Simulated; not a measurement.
System: the neutral iridium atom, configuration [Kr] 4d10 4f14 5s2 5p4 5d9 6s2 (high spin). Computed with the in-house radial solver: scalar-relativistic Kohn-Sham, BLYP, spin-polarised, spherical densities, finite nucleus.

```
Z 77
configuration [Kr] 4d10 4f14 5s2 5p4 5d9 6s2 6p0 7s0
relativity scalar-relativistic
functional b88,lyp
spin polarised
nucleus finite rms 5.4032 fm
c 137.035999084
```

The run was one of a batch (task.json lists them), launched with:
```bash
python run_ks.py task.json out
```

Wanted: the screened charge −r V(r) of the Kohn-Sham potential of spin up.

Close to the nucleus it reaches 76.7, near the nuclear charge 77; inside the finite nucleus, left of the plot, it would fall to zero. It falls through 38.5, midway between the nuclear and the ionic charge, at r = 0.16 bohr, and stands at 0.08 at the end of the plot (r = 16 bohr); the net charge is 0. The exact potential would level off one unit above the net charge.

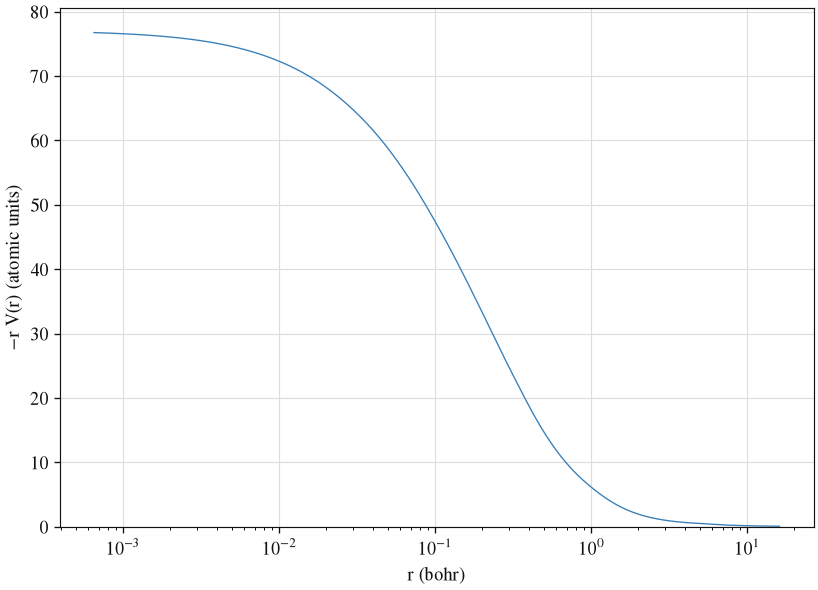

Run time: the run behind this took 0.32 s of wall time on one thread of Arm Neoverse V2. The host was shared with other jobs.
